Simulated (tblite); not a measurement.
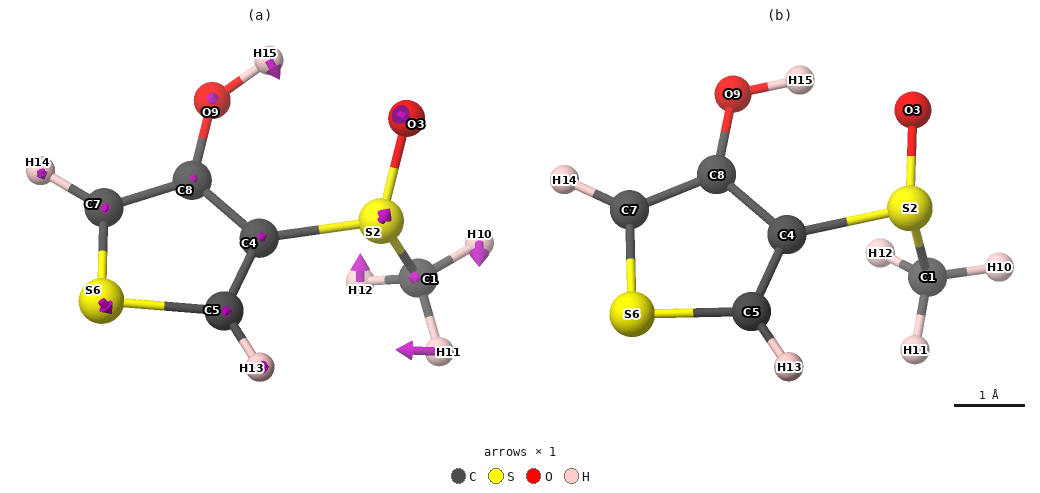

The structure of C5H6O2S2 before (left) and after (right) a relaxation, at one scale. The purple arrows give the displacements, at their true length.

Style: ball-and-stick. Shown at a tilt.

Level of theory: GFN2-xTB geometry optimisation, gas phase in tblite. 

Q: What changed between the two?

A: Over 76 geometry steps the energy falls by 1.487 eV. H11 moves most after the best rigid fit: 0.64 Å. By element the largest moves are H 0.64 Å, O 0.44 Å, S 0.27 Å, C 0.17 Å. Near-neighbour distances that change, for instance: S6–C7 1.599 → 1.720 Å, C1–S2 1.771 → 1.848 Å, C4–C8 1.364 → 1.429 Å, C8–O9 1.407 → 1.342 Å. Among the angles between lasting bonds that change: C1–S2–C4 109.7° → 94.3°, C8–O9–H15 121.6° → 107.8°, C1–S2–O3 115.0° → 105.1°. Among other motions, torsion angles change about C1–S2 by about 35°, C8–O9 by about 25°. The run took 0.39 s on 1 thread of AMD EPYC 9R45 96-Core Processor, on a shared host.
